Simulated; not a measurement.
# Density of states of amorphous HfO₂ by PBEsol, PBE, r²SCAN and HSE06

Amorphous HfO₂. The cell has 84 atoms. It was melted and quenched with a machine-learned potential, then relaxed with PBE. The same atoms were then run with PBEsol, PBE, r²SCAN and HSE06, each at the Γ point alone. Each curve has its zero at its own highest filled level.

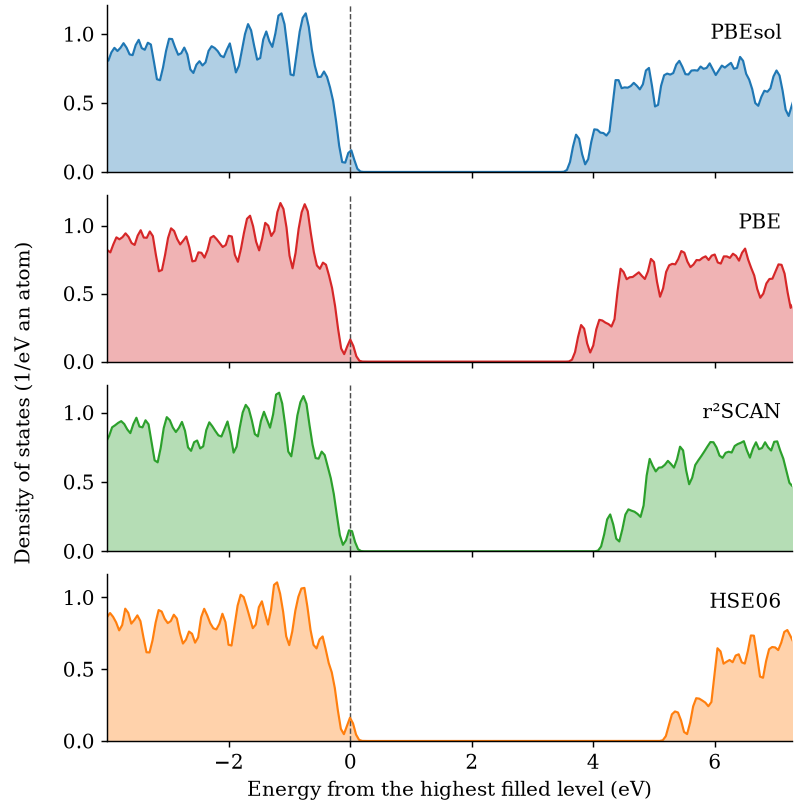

```
functional  gap (eV)
    PBEsol      3.69
       PBE      3.78
    r²SCAN      4.23
     HSE06      5.30
```

From PBEsol to HSE06 the gap grows by 1.61 eV, from 3.69 to 5.30 eV. Spin–orbit coupling is left out.

Values given without a source come from calculations.

What the underlying runs cost (SCF and DOS, HfO2, 84 atoms, k-mesh 1×1×1), all on 4 threads of Arm Neoverse V1, shared host:

| level | cutoff | wall time |
| --- | --- | --- |
| PBE | 420 eV | 46 s |
| HSE06 | 420 eV | 13 min |
| r2SCAN | 500 eV | 79 s |
| PBEsol | 420 eV | 43 s |
